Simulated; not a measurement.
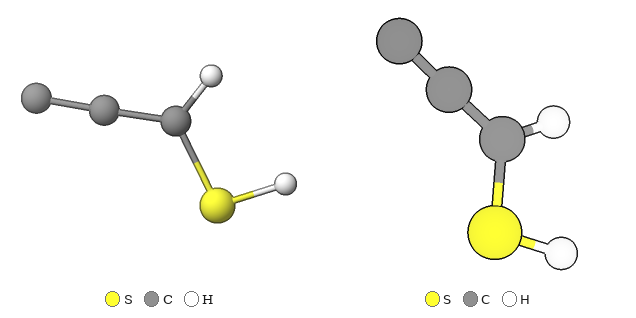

The same structure drawn twice, from different directions.

The geometry was computed by an optimisation with PBE0-D4/def2-TZVP. No frequency run is at hand to confirm it as a minimum.

Identify the structure.

Formula C3H2S. This geometry has Cs symmetry. All atoms lie on one plane. Coordination: 1 S bent; 1 C linear; 1 C trigonal planar.

The parts below concern this one geometry. Atoms keep their numbers from picture to picture.

## Dipole moment

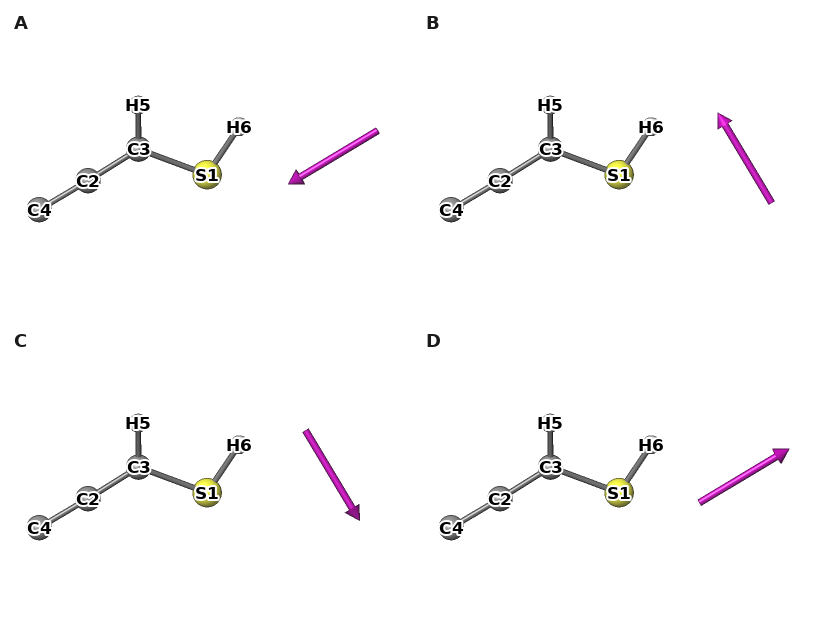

The same molecule four times, each with an arrow. No frequency run is at hand to confirm it as a minimum. Properties computed with RKS PBE0-D4/def2-TZVP.

Which arrow points along the dipole moment, from the negative to the positive end?

Answer. D. The dipole moment is 6.33 D; it points from the side of C4 to the side of H6 (the outermost atoms at the two ends).

## Electronic properties

No frequency run is at hand to confirm it as a minimum. Level of theory: RKS PBE0-D4/def2-TZVPP.

Estimate the HOMO–LUMO gap.

Answer. 4.19 eV.

Estimate the HOMO energy (Kohn–Sham orbital).

Answer. −7.70 eV.

## Charges

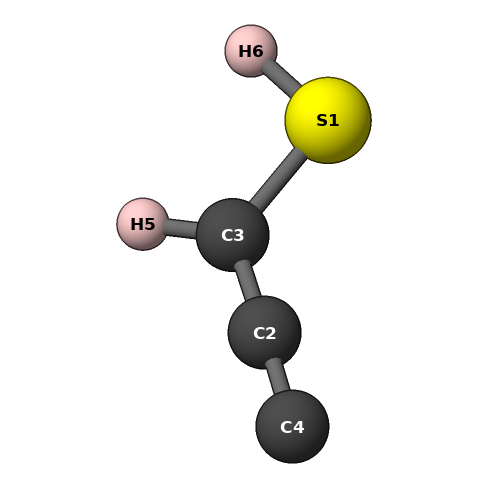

The questions are on Mulliken charges. No frequency run is at hand to confirm it as a minimum. Method: RKS PBE0-D4/def2-TZVP.

Which atom carries the highest charge (most positive or least negative)?

Answer. H5 (0.18 e).

And the lowest?

Answer. C4 (−0.28 e).

Give the Mulliken charges atom by atom.

```
atom  value (e)
  S1       0.03
  C2       0.02
  C3      −0.11
  C4      −0.28
  H5       0.18
  H6       0.17
```

Mulliken values depend strongly on the basis set and can even reverse the polarity of a bond.

Wall time of the runs with 6 atoms in the input: PBE0-D4/def2-TZVPP, 2.7 s; PBE0-D4/def2-TZVP, 19 s. They ran on 2 threads of Intel Xeon Platinum 8259CL. Launch command: `dft run in.yaml --threads 2 --pin off --events-out ev --progress --plain --max-ram 4352MiB`. Each time covers all that its run computed. The hosts were shared, so the times are rough. The program was a development build.
